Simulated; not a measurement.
```sh
dft run in.yaml --threads 2 --pin off --events-out ev --progress --plain --max-ram 4352MiB
```

```yaml
crystal:
  periodic: [false, false, false]
  atoms:
    - {symbol: C, position_ang: [0.221008, -0.425433, -0.409347]}
    - {symbol: F, position_ang: [-0.056604, -1.677957, -0.440821]}
    - {symbol: F, position_ang: [1.039973, -0.211073, -1.373828]}
    - {symbol: H, position_ang: [-0.437358, 0.839805, 0.806338]}
    - {symbol: F, position_ang: [-0.766919, 1.474758, 1.417560]}
basis:
  gaussian: {orbitals: def2-TZVPP}
hamiltonian: {xc: {name: B3LYP}, dispersion: d4}
```

The geometry was computed by an optimisation with PBE0-D4/def2-TZVP.

Describe the molecule in this file.

The species is CHF3. Judged by distances it falls into 2 fragments: CF2, HF. The point group is C2v. All atoms lie on one plane. Coordination: 1 C bent.

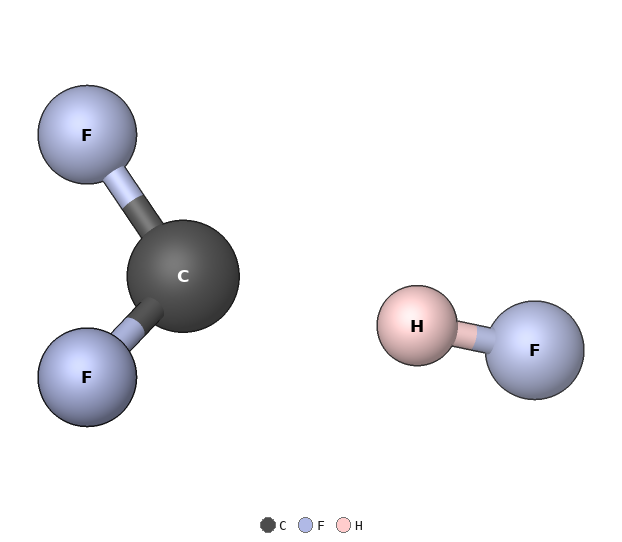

Run time: the B3LYP-D4/def2-TZVPP run behind this (5 atoms in its input) took 5.5 s (wall time) on 2 threads (processor not recorded). The program was a development build.
